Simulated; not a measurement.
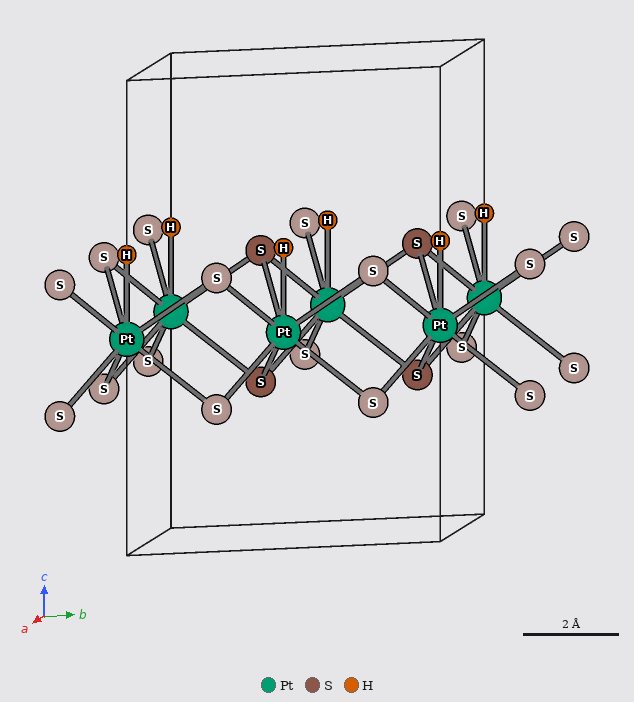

*The input geometry (ball-and-stick view of the 1 × 2 repeat of the cell, with the vacuum cut short, seen slightly off an axis; neighbours outside the cell are drawn fainter). An atom can appear more than once, as a periodic image.*

# Geometry relaxation of PtHS2 (part 1 of 3)

- system: PtHS2 (slab, 4 atoms in the cell)
- method: DFT PBE+D3(BJ), scalar-relativistic, plane waves, PAW, PAW set soft_1, spin-polarised

The input holds or restrains some coordinates. Forces given for the steps count only the free coordinates.

Input:
```yaml
crystal:
  lattice:
    - [3.4284635896, 0.0, 0.0]
    - [-1.7142317948, 2.9691365645, 0.0]
    - [0.0, 0.0, 18.33450299]
  atoms:
    - { symbol: Pt, position: [0.0, 0.0, 0.2954675945] }
    - { symbol: S, position: [0.3333333333, 0.6666666667, 0.3727672898] }
    - { symbol: S, position: [0.3333333333, 0.6666666667, 0.2181678992] }
    - { symbol: H, position: [1.0, 1.0, 0.394835133], spin: 1.0 }
basis:
  ecutwfc: 420
kpoints:
  mp_grid: { grid: [9, 9, 1] }
hamiltonian:
  xc: pbe
  pseudopotentials: { kind: paw, paw: { folder: soft_1 } }
  dispersion: d3bj
scf:
  occupations: { method: gaussian, width: 0.1 }
output:
  forces: true
  eigenvalues: true
  populations: true
  write_density: true
  write_potential: true
  elf: true
  volumetric_format: npy
magnetization:
  spin_polarized: true
relax:
  adjacent_minimum: "off"
  f_tol: 0.025
  max_steps: 16
  constraints: [{ sites: [0, 1, 2] }, { sites: [3], fix: xy }]
efield:
  axis: 3
  dipole_correction: true
  ramp_width: 0.04
```

Launched with:
```bash
dft run input.yaml --threads 1 --pin off --max-ram 3072MiB --backend cpu --events-out ev --progress --plain --runs-dir out
```

Log:
```
Engine: dft, aarch64-unknown-linux-gnu
Pseudopotentials: kind: paw
Pseudopotential: Pt, paw, valence charge 18, recommended cutoff 420 eV (normal), [file]
Pseudopotential: S, paw, valence charge 6, recommended cutoff 420 eV (normal), [file]
Pseudopotential: H, paw, valence charge 1, recommended cutoff 420 eV (normal), [file]
Functional definition: PBE
  parameter kappa = 0.804
  parameter beta = 0.06672455060314922
  exchange = pbe_x(kappa = kappa, mu = beta*pi^2/3)
  correlation = pbe_c(beta = beta)
Crystal: 4 atoms, lattice volume = 186.637 Å³
Basis set: ecut = 420 eV, 3637 PW (Γ), exchange–correlation on 48×48×250 points (8 copies of the dense FFT grid, shifted against one another)
Bands: 20, of which v1, the nominal top of the filled ones, is band 16 counted from 1 (15 counted from 0)
Symmetry: 6 space group operations
k-points: 12 of 81 (time reversal used)
Non-local potential: Pt, projectors of the file, l = 0: 3, l = 1: 2, l = 2: 2, l = 3: 1
Non-local potential: S, projectors of the file, l = 0: 2, l = 1: 2, l = 2: 1
Non-local potential: H, projectors of the file, l = 0: 2, l = 1: 1
PAW form: soft (Blöchl's): semilocal exchange-correlation on the pseudo side does not see the compensation charge
PAW one-centre angular grid: Pt, 590 points (default); XC on 64 Gauss nodes
PAW one-centre angular grid: S, 110 points (default); XC on 64 Gauss nodes
PAW one-centre angular grid: H, 110 points (default); XC on 64 Gauss nodes
Initial density: superposition of atomic densities (neutral atoms: chi_scale 0, normalization atom)
Starting moments: Σ|m| = 1 μB on 1 of 4 sites
Initial wavefunctions: pseudopotential atomic-orbital guess
Functional: x = pbe(κ = 0.804, μ = 0.2195149727645171), c = pbe(β = 0.06672455060314922)
SCF iter   1: F=—  HF=-14343.627444 eV  |F-HF|=—  |Δ(HF+E_count)|=         —  Δρ=2.57e-2 (↑2.34e-2 ↓2.57e-2)  dr2=5.36e0  dr2_m=1.47e-1  M=0.453 μB ∫|m|=0.493 μB  β_m=0.30  ethr=3.10e-3  p=-0.000 e·Å  D=-2.11e-7 V/Å  ΔV_dip=0.00 eV  dr2_dipole=3.19e-2  V_vac-E_F(+/−)=4.73/4.73 eV  ⟨swp⟩=9.2  Hψ=3237  notcnv=0
efield: sawtooth ramp at fractional position 0.7865 (placed from the atoms, in the widest stretch of the axis that holds none; the zero of the levels goes with the place), width 0.0400; the density the first Hamiltonian is built on has a dipole p = -0.000 e·Å; the dipole correction subtracts the counter field D = -2.11e-7 V/Å, which shifts the + side's vacuum level by +0.00 eV against the − side's; the planar-averaged density in the ramp window peaks in size at 2.7e-6 e/Å³
preconditioner: auto → LDOS  [metal: Δε(μ)=0.032 eV  Ē_g=8.939 eV  σ=0.100 eV  W_gap=0.18  n_scr=10 (ndim 8)  ℏωp=13.0 eV  f_vac=0.644  D(μ)=2.48/eV (n_scr^D=8)]
spin=Collinear: LDOS preconditioning applied to the charge; magnetization (m = ρ↑ − ρ↓) channel mixes plain (no charge-response kernel on spin).
SCF iter   2: F=—  HF=-14343.392999 eV  |F-HF|=—  |Δ(HF+E_count)|=   2.34e-1  Δρ=1.85e-2 (↑1.67e-2 ↓1.85e-2)  dr2=2.92e0  dr2_m=1.06e-1  M=0.390 μB ∫|m|=0.425 μB  β_m=0.30  ethr=3.10e-3  p=0.010 e·Å  D=9.60e-3 V/Å  ΔV_dip=-0.18 eV  dr2_dipole=4.91e-3  V_vac-E_F(+/−)=4.69/4.86 eV  ⟨swp⟩=2.5  Hψ=892  notcnv=0  defer=5  κ⁻¹=1.0e0(r=1)
SCF iter   3: F=—  HF=-14343.104435 eV  |F-HF|=—  |Δ(HF+E_count)|=   2.89e-1  Δρ=8.25e-3 (↑7.65e-3 ↓8.25e-3)  dr2=2.80e-1  dr2_m=7.44e-2  M=0.309 μB ∫|m|=0.350 μB  β_m=0.30  ethr=3.10e-3  p=0.030 e·Å  D=2.94e-2 V/Å  ΔV_dip=-0.54 eV  dr2_dipole=9.21e-3  V_vac-E_F(+/−)=4.63/5.17 eV  ⟨swp⟩=2.3  Hψ=819  notcnv=0  defer=5  κ⁻¹=7.1e-3(r=2)
SCF iter   4: F=—  HF=-14343.126992 eV  |F-HF|=—  |Δ(HF+E_count)|=   2.26e-2  Δρ=5.96e-3 (↑5.50e-3 ↓5.96e-3)  dr2=5.13e-2  dr2_m=5.01e-2  M=0.272 μB ∫|m|=0.304 μB  β_m=0.30  ethr=9.02e-4  p=0.032 e·Å  D=3.11e-2 V/Å  ΔV_dip=-0.57 eV  dr2_dipole=4.63e-3  V_vac-E_F(+/−)=4.73/5.30 eV  ⟨swp⟩=3.1  Hψ=1075  notcnv=0  defer=1  κ⁻¹=2.8e-3(r=3)
SCF iter   5: F=—  HF=-14343.169926 eV  |F-HF|=—  |Δ(HF+E_count)|=   4.29e-2  Δρ=4.83e-3 (↑4.39e-3 ↓4.83e-3)  dr2=2.45e-2  dr2_m=3.34e-2  M=0.238 μB ∫|m|=0.267 μB  β_m=0.30  ethr=1.65e-4  p=0.033 e·Å  D=3.18e-2 V/Å  ΔV_dip=-0.58 eV  dr2_dipole=3.18e-3  V_vac-E_F(+/−)=4.74/5.32 eV  ⟨swp⟩=1.5  Hψ=623  notcnv=0  defer=1  κ⁻¹=9.9e-4(r=4)
SCF iter   6: F=—  HF=-14343.198289 eV  |F-HF|=—  |Δ(HF+E_count)|=   2.84e-2  Δρ=3.77e-3 (↑3.66e-3 ↓3.77e-3)  dr2=2.08e-3  dr2_m=2.31e-2  M=0.205 μB ∫|m|=0.232 μB  β_m=0.30  ethr=7.89e-5  p=0.033 e·Å  D=3.15e-2 V/Å  ΔV_dip=-0.58 eV  dr2_dipole=1.76e-4  V_vac-E_F(+/−)=4.77/5.35 eV  ⟨swp⟩=2.3  Hψ=793  notcnv=0  defer=1  κ⁻¹=4.9e-5(r=5)
SCF iter   7: F=—  HF=-14343.217108 eV  |F-HF|=—  |Δ(HF+E_count)|=   1.88e-2  Δρ=3.08e-3 (↑2.91e-3 ↓3.08e-3)  dr2=5.83e-4  dr2_m=1.53e-2  M=0.182 μB ∫|m|=0.206 μB  β_m=0.30  ethr=6.72e-6  p=0.032 e·Å  D=3.10e-2 V/Å  ΔV_dip=-0.57 eV  dr2_dipole=9.86e-5  V_vac-E_F(+/−)=4.77/5.34 eV  ⟨swp⟩=2.6  Hψ=906  notcnv=0  defer=1  κ⁻¹=1.1e-5(r=6)
SCF iter   8: F=—  HF=-14343.229670 eV  |F-HF|=—  |Δ(HF+E_count)|=   1.26e-2  Δρ=2.51e-3 (↑2.39e-3 ↓2.51e-3)  dr2=8.78e-5  dr2_m=1.03e-2  M=0.162 μB ∫|m|=0.183 μB  β_m=0.68  ethr=1.88e-6  p=0.032 e·Å  D=3.07e-2 V/Å  ΔV_dip=-0.56 eV  dr2_dipole=5.33e-6  V_vac-E_F(+/−)=4.78/5.34 eV  ⟨swp⟩=2.8  Hψ=804  notcnv=0  defer=1
Mixer restart at iter 8: flushing history
spin-set hold released at iteration 8 (site moments contracting): the magnetisation degrees of freedom join the quasi-Newton model from the next iteration; the mixer history was flushed
SCF iter   9: F=—  HF=-14343.245526 eV  |F-HF|=—  |Δ(HF+E_count)|=   1.59e-2  Δρ=1.50e-3 (↑1.42e-3 ↓1.50e-3)  dr2=6.01e-5  dr2_m=3.64e-3  M=0.122 μB ∫|m|=0.138 μB  β_m=0.52  ethr=2.83e-7  p=0.032 e·Å  D=3.07e-2 V/Å  ΔV_dip=-0.56 eV  dr2_dipole=3.14e-8  V_vac-E_F(+/−)=4.77/5.33 eV  ⟨swp⟩=4.0  Hψ=1185  notcnv=0  defer=1
density mixer auto → msr1: a metal under ldos (density of states about μ 1.23 of a free-electron gas's, 10 screened modes)
SCF iter  10: F=—  HF=-14343.254769 eV  |F-HF|=—  |Δ(HF+E_count)|=   9.24e-3  Δρ=3.78e-4 (↑3.78e-4 ↓3.71e-4)  dr2=2.17e-5  dr2_m=2.39e-4  M=0.052 μB ∫|m|=0.059 μB  β_m=0.76  ethr=1.94e-7  p=0.032 e·Å  D=3.08e-2 V/Å  ΔV_dip=-0.56 eV  dr2_dipole=5.34e-6  V_vac-E_F(+/−)=4.77/5.33 eV  ⟨swp⟩=4.3  Hψ=1424  notcnv=0  defer=1
SCF iter  11: F=—  HF=-14343.255606 eV  |F-HF|=—  |Δ(HF+E_count)|=   8.37e-4  Δρ=1.96e-4 (↑1.96e-4 ↓1.54e-4)  dr2=4.01e-5  dr2_m=4.65e-5  M=0.026 μB ∫|m|=0.028 μB  β_m=0.82  ethr=5.04e-8  p=0.032 e·Å  D=3.11e-2 V/Å  ΔV_dip=-0.57 eV  dr2_dipole=1.79e-8  V_vac-E_F(+/−)=4.76/5.33 eV  ⟨swp⟩=20.9  Hψ=6118  notcnv=0
SCF iter  12: F=—  HF=-14343.255692 eV  |F-HF|=—  |Δ(HF+E_count)|=   8.61e-5  Δρ=5.98e-5 (↑5.98e-5 ↓5.91e-5)  dr2=5.58e-6  dr2_m=5.16e-6  M=0.008 μB ∫|m|=0.009 μB  β_m=0.88  ethr=5.04e-8  p=0.032 e·Å  D=3.12e-2 V/Å  ΔV_dip=-0.57 eV  dr2_dipole=5.77e-8  V_vac-E_F(+/−)=4.76/5.33 eV  ⟨swp⟩=13.7  Hψ=5261  notcnv=0
SCF iter  13: F=—  HF=-14343.255706 eV  |F-HF|=—  |Δ(HF+E_count)|=   1.40e-5  Δρ=2.48e-5 (↑2.48e-5 ↓2.47e-5)  dr2=4.90e-7  dr2_m=9.46e-7  M=0.003 μB ∫|m|=0.004 μB  β_m=0.94  ethr=1.80e-8  p=0.032 e·Å  D=3.12e-2 V/Å  ΔV_dip=-0.57 eV  dr2_dipole=3.41e-8  V_vac-E_F(+/−)=4.76/5.33 eV  ⟨swp⟩=15.8  Hψ=4671  notcnv=0
SCF iter  14: F=—  HF=-14343.255708 eV  |F-HF|=—  |Δ(HF+E_count)|=   1.84e-6  Δρ=8.21e-6 (↑7.88e-6 ↓8.21e-6)  dr2=1.12e-7  dr2_m=9.17e-8  M=0.001 μB ∫|m|=0.001 μB  β_m=0.97  ethr=1.58e-9  p=0.032 e·Å  D=3.12e-2 V/Å  ΔV_dip=-0.57 eV  dr2_dipole=4.48e-9  V_vac-E_F(+/−)=4.76/5.33 eV  ⟨swp⟩=13.5  Hψ=4351  notcnv=0
SCF iter  15: F=—  HF=-14343.255708 eV  |F-HF|=—  |Δ(HF+E_count)|=   1.69e-7  Δρ=3.51e-6 (↑2.96e-6 ↓3.51e-6)  dr2=4.85e-8  dr2_m=9.96e-9  M=0.000 μB ∫|m|=0.000 μB  β_m=0.89  ethr=3.60e-10  p=0.032 e·Å  D=3.12e-2 V/Å  ΔV_dip=-0.57 eV  dr2_dipole=1.50e-9  V_vac-E_F(+/−)=4.76/5.33 eV  ⟨swp⟩=12.4  Hψ=3947  notcnv=0
SCF iter  16: F=-14343.255708 eV  HF=-14343.255708 eV  |F-HF|=6.54e-9  |Δ(HF+E_count)|=   1.39e-8  Δρ=1.43e-6 (↑1.43e-6 ↓1.23e-6)  dr2=2.57e-9  dr2_m=2.59e-9  M=0.000 μB ∫|m|=0.000 μB  ethr=1.56e-10  p=0.032 e·Å  D=3.12e-2 V/Å  ΔV_dip=-0.57 eV  dr2_dipole=4.58e-11  V_vac-E_F(+/−)=4.76/5.33 eV  ⟨swp⟩=11.4  Hψ=3608  notcnv=0
WARN: the starting moments were not kept: the SCF closed with an absolute magnetisation of 1.8e-4 μB, where they sum to 1 μB in size (1 site). That is at most 0.1 of that sum. Measured as dr2_m measures the in/out step, that magnetisation stands 5.6e-9 eV from none, at or under the dr2_threshold of 1.6e-5 eV: it is no larger than a step whose dr2_m would equal this threshold. The system may hold no moment; this SCF shows only that its start led to no more than that. To try another start: raise the starting moments (crystal.atoms[].spin, magnetization.per_species, magnetization.initial_magnetization, or on a non-collinear deck that types none of these the spinor_matrix: blocks that start its atoms; where the total moment is fixed, keep their sum and leave initial_magnetization as it is; typed ones take the place of any that the run laid by itself, positive ones on a crystal's lanthanoids without a Hubbard term where scf.initial_density.shell_occupations: [] is typed) or, if the notice of its spin-set hold's release reads "site moments contracting" or "site moments show no strong build", lengthen the hold (scf.mixing.spin_hold: { on: { confirm: 4 } }). Each may lead to a state that holds a moment. A second SCF, from the converged charge density, with the starting moments and any scf.initial_density.shell_occupations laid on it anew, would have followed, and was not run: the deck does not ask for one (magnetization.retry_lost_moments is false, the default). To let it run, set magnetization.retry_lost_moments: true and run the deck again, where that key's refused combinations let it; where memory then withholds it, that run's warning says so.
SCF 1 converged in 16 iterations: F = -14343.255708 eV  dr2 = 2.57e-9
  greatest PAW one-centre occupation: 1.000 electrons in one spin orbital (limit 2), on the Pt atom at site 0 (counted from 0), in its partial waves of l = 0
relax step   1: F+E_penalty+E_count = -14343.25570800 eV  Δ(F+E_penalty+E_count) = +0.000e0 eV  max|allowed force component| = 4.034e-1 eV/Å  Δτ_max = 0.0000 Å  (16 SCF iters, dr2 threshold 1.56e-5 eV, accepted)
Initial density: handed on by an earlier stage of this run
Starting moments: Σ|m| = 1 μB on 1 of 4 sites; this step starts from the density that it was given
Initial wavefunctions: those handed on with the density
iter 1 solved again at ethr=1.42e-5 eV; its pass at ethr=3.10e-3 eV (dr2=4.40e-3 eV) is discarded
SCF iter   1: F=—  HF=-14343.253734 eV  |F-HF|=—  |Δ(HF+E_count)|=         —  Δρ=2.56e-3 (↑2.01e-3 ↓2.56e-3)  dr2=4.55e-3  dr2_m=7.65e-3  M=-0.018 μB ∫|m|=0.039 μB  β_m=0.30  ethr=1.42e-5  p=0.032 e·Å  D=3.12e-2 V/Å  ΔV_dip=-0.57 eV  dr2_dipole=9.96e-5  V_vac-E_F(+/−)=4.74/5.32 eV  ⟨swp⟩=2.2  Hψ=1947  notcnv=0
efield: sawtooth ramp at fractional position 0.7865 (handed on by an earlier solve), width 0.0400; the density the first Hamiltonian is built on has a dipole p = 0.032 e·Å; the dipole correction subtracts the counter field D = 3.12e-2 V/Å, which shifts the + side's vacuum level by -0.57 eV against the − side's; the planar-averaged density in the ramp window peaks in size at 4.2e-6 e/Å³
preconditioner: auto → LDOS  [metal: Δε(μ)=0.098 eV  Ē_g=8.967 eV  σ=0.100 eV  W_gap=0.48  n_scr=10 (ndim 8)  ℏωp=13.0 eV  f_vac=0.648  D(μ)=3.03/eV (n_scr^D=8)]
spin=Collinear: LDOS preconditioning applied to the charge; magnetization (m = ρ↑ − ρ↓) channel mixes plain (no charge-response kernel on spin).
SCF iter   2: F=—  HF=-14343.264551 eV  |F-HF|=—  |Δ(HF+E_count)|=   1.08e-2  Δρ=1.86e-3 (↑1.47e-3 ↓1.86e-3)  dr2=1.64e-3  dr2_m=4.23e-3  M=-0.016 μB ∫|m|=0.032 μB  β_m=0.64  ethr=1.42e-5  p=0.032 e·Å  D=3.11e-2 V/Å  ΔV_dip=-0.57 eV  dr2_dipole=3.60e-5  V_vac-E_F(+/−)=4.75/5.32 eV  ⟨swp⟩=2.0  Hψ=710  notcnv=0
density mixer auto → msr1: a metal under ldos (density of states about μ 1.23 of a free-electron gas's, 10 screened modes)
SCF iter   3: F=—  HF=-14343.278217 eV  |F-HF|=—  |Δ(HF+E_count)|=   1.37e-2  Δρ=2.60e-4 (↑2.33e-4 ↓2.60e-4)  dr2=3.34e-5  dr2_m=9.80e-5  M=-0.009 μB ∫|m|=0.012 μB  β_m=0.67  ethr=5.28e-6  p=0.032 e·Å  D=3.06e-2 V/Å  ΔV_dip=-0.56 eV  dr2_dipole=4.35e-7  V_vac-E_F(+/−)=4.75/5.31 eV  ⟨swp⟩=2.6  Hψ=867  notcnv=0
SCF iter   4: F=—  HF=-14343.278550 eV  |F-HF|=—  |Δ(HF+E_count)|=   3.33e-4  Δρ=8.45e-5 (↑8.45e-5 ↓7.71e-5)  dr2=2.81e-6  dr2_m=1.03e-5  M=-0.006 μB ∫|m|=0.007 μB  β_m=0.84  ethr=3.28e-8  p=0.032 e·Å  D=3.05e-2 V/Å  ΔV_dip=-0.56 eV  dr2_dipole=7.10e-8  V_vac-E_F(+/−)=4.75/5.31 eV  ⟨swp⟩=21.0  Hψ=6049  notcnv=0
iter 5 did not close the SCF: its close was put off for a magnetic moment that had not settled (scf_convergence_deferred on its scf_iter line)
SCF iter   5: F=-14343.278581 eV  HF=-14343.278580 eV  |F-HF|=8.57e-7  |Δ(HF+E_count)|=   3.08e-5  Δρ=3.16e-5 (↑3.16e-5 ↓3.10e-5)  dr2=1.56e-6  dr2_m=1.48e-6  M=-0.003 μB ∫|m|=0.003 μB  β_m=0.90  ethr=9.06e-9  p=0.031 e·Å  D=3.05e-2 V/Å  ΔV_dip=-0.56 eV  dr2_dipole=1.16e-8  V_vac-E_F(+/−)=4.75/5.31 eV  ⟨swp⟩=16.3  Hψ=4787  notcnv=0
iter 6 did not close the SCF: its close was put off for a magnetic moment that had not settled (scf_convergence_deferred on its scf_iter line)
SCF iter   6: F=-14343.278583 eV  HF=-14343.278583 eV  |F-HF|=2.64e-8  |Δ(HF+E_count)|=   2.86e-6  Δρ=1.34e-5 (↑1.34e-5 ↓1.15e-5)  dr2=3.01e-7  dr2_m=2.18e-7  M=-0.001 μB ∫|m|=0.001 μB  β_m=0.93  ethr=5.02e-9  p=0.031 e·Å  D=3.05e-2 V/Å  ΔV_dip=-0.56 eV  dr2_dipole=8.06e-9  V_vac-E_F(+/−)=4.75/5.31 eV  ⟨swp⟩=11.0  Hψ=4504  notcnv=0
iter 7 did not close the SCF: its close was put off for a magnetic moment that had not settled (scf_convergence_deferred on its scf_iter line)
SCF iter   7: F=-14343.278584 eV  HF=-14343.278584 eV  |F-HF|=1.52e-8  |Δ(HF+E_count)|=   3.73e-7  Δρ=5.85e-6 (↑3.90e-6 ↓5.85e-6)  dr2=7.20e-8  dr2_m=2.97e-8  M=-0.000 μB ∫|m|=0.001 μB  β_m=0.91  ethr=9.70e-10  p=0.031 e·Å  D=3.05e-2 V/Å  ΔV_dip=-0.56 eV  dr2_dipole=2.52e-10  V_vac-E_F(+/−)=4.75/5.31 eV  ⟨swp⟩=9.5  Hψ=4119  notcnv=0
iter 8 did not close the SCF: its close was put off for a magnetic moment that had not settled (scf_convergence_deferred on its scf_iter line)
SCF iter   8: F=-14343.278584 eV  HF=-14343.278584 eV  |F-HF|=1.99e-9  |Δ(HF+E_count)|=   3.70e-8  Δρ=2.43e-6 (↑2.43e-6 ↓1.83e-6)  dr2=1.32e-8  dr2_m=6.39e-9  M=-0.000 μB ∫|m|=0.000 μB  β_m=0.94  ethr=2.32e-10  p=0.031 e·Å  D=3.05e-2 V/Å  ΔV_dip=-0.56 eV  dr2_dipole=1.78e-9  V_vac-E_F(+/−)=4.75/5.31 eV  ⟨swp⟩=8.4  Hψ=3805  notcnv=0
SCF iter   9: F=-14343.278584 eV  HF=-14343.278584 eV  |F-HF|=1.68e-9  |Δ(HF+E_count)|=   1.16e-8  Δρ=9.03e-7 (↑8.65e-7 ↓9.03e-7)  dr2=1.16e-9  dr2_m=1.13e-9  M=-0.000 μB ∫|m|=0.000 μB  ethr=4.25e-11  p=0.031 e·Å  D=3.05e-2 V/Å  ΔV_dip=-0.56 eV  dr2_dipole=1.34e-10  V_vac-E_F(+/−)=4.75/5.31 eV  ⟨swp⟩=7.3  Hψ=3359  notcnv=0
the starting moments were not kept: the SCF closed with an absolute magnetisation of 1.0e-4 μB, where they sum to 1 μB in size (1 site). That is at most 0.1 of that sum. Measured as dr2_m measures the in/out step, that magnetisation stands 1.6e-9 eV from none, at or under the dr2_threshold of 1.0e-5 eV: it is no larger than a step whose dr2_m would equal this threshold.
SCF 2 converged in 9 iterations: F = -14343.278584 eV  dr2 = 1.16e-9
[... from here on the iterations of each SCF are left out, up to the last one ...]
```

A run of the PBE+D3(BJ) relaxation behind this (4 atoms in its input) took 69 s (wall time) on one thread of AMD EPYC 7R43 (Zen 3), with a peak memory of 0.47 GiB. The host was shared, and the program was a development build.
